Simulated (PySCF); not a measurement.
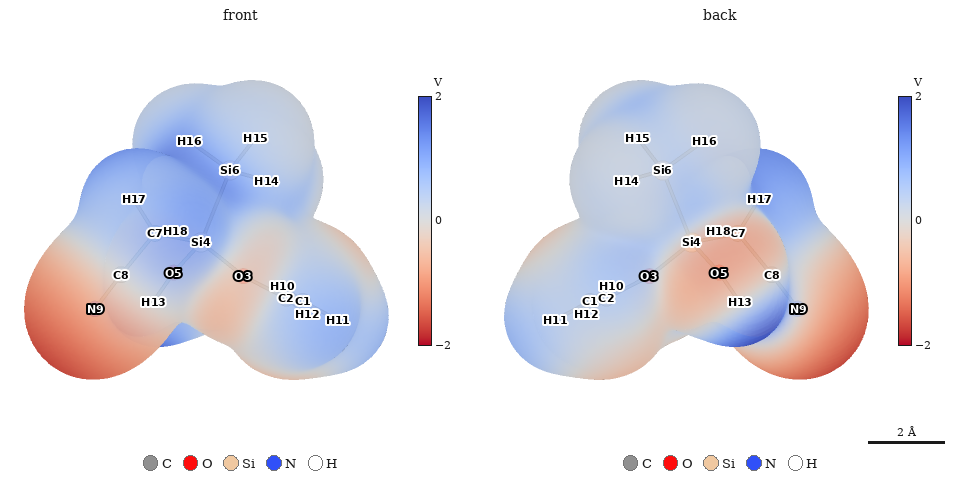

Figure 1: C4H9NO2Si2. The electrostatic potential painted on the density surface at 0.001 e/bohr³, seen from the front and from behind; the colour scale runs from red (negative) to blue (positive).

Geometry: GFN2-xTB.

These are results of PBE0/pcSseg-1, SCF density, gas phase, non-relativistic (PySCF 2.14.0), not measurements.

```xyz
18

C     2.7730   -0.3979   -0.2475
C     1.9190   -0.7734    0.6862
O     0.5770   -0.6652    0.6247
Si   -0.4336    0.0497   -0.4526
O    -0.3287   -0.5774   -1.9505
Si   -0.1193    2.3020   -0.7814
C    -2.1038   -0.4680    0.3654
C    -2.4822   -1.7477   -0.1313
N    -2.7257   -2.7704   -0.5873
H     2.4406    0.0403   -1.1716
H     3.8291   -0.5314   -0.1097
H     2.2386   -1.2259    1.6178
H    -0.5531   -1.4841   -2.1601
H     1.1957    2.6095   -1.3518
H    -0.2087    3.0434    0.4830
H    -1.1329    2.8694   -1.6749
H    -2.8842    0.2499    0.1164
H    -2.0098   -0.5165    1.4489
```

Where is the surface potential most negative and most positive?

The most negative region (about −1.6 V) lies over N9, the most positive (about +1.8 V) over H13. N9 is a likely acceptor of a hydrogen bond.

How polar is the molecule by this calculation?

Its dipole moment is 3.11 D.

The PBE0/pcSseg-1 NMR shielding run behind this (18 atoms in its input) took 79 s (wall time) on one thread of Arm Neoverse V1, with a peak memory of 0.94 GiB. The host was shared with other jobs.
